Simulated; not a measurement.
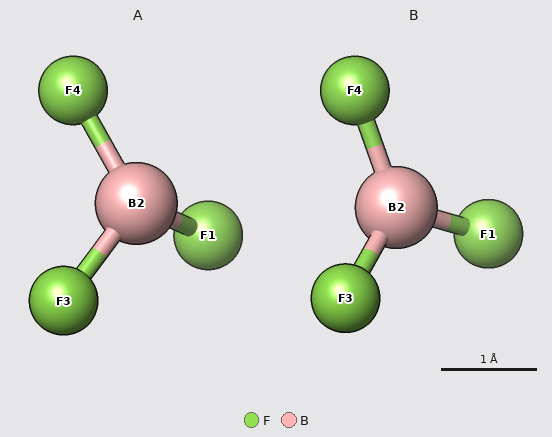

Two geometries of BF₃, drawn at one scale. One is the start of a relaxation, the other its converged end. A ball-and-stick model, seen from a free direction.

The calculation used RKS PBE0-D4/def2-TZVP. Settings: force threshold 0.005 eV/Å; at most 200 steps.

Q: Which of the two is the end point?

A: Structure B is the relaxed one. The atom that moves furthest after the best rigid fit is B2 (0.25 Å). By element the largest moves are B 0.25 Å, F 0.09 Å. Among the contacts that change: B2–F3 1.368 → 1.311 Å. Among the angles between lasting bonds that change: F1–B2–F3 114.2° → 120.0°. Over 5 geometry steps the energy falls by 23.3 kcal/mol. The largest force component goes from 6.2 to 0.00013 eV/Å.

Time and hardware: a run of the PBE0-D4/def2-TZVP relaxation behind this (4 atoms in its input) took 2.1 s (wall time) on 4 threads of AMD EPYC 9R45. The host was shared with other jobs. The program was a development build.
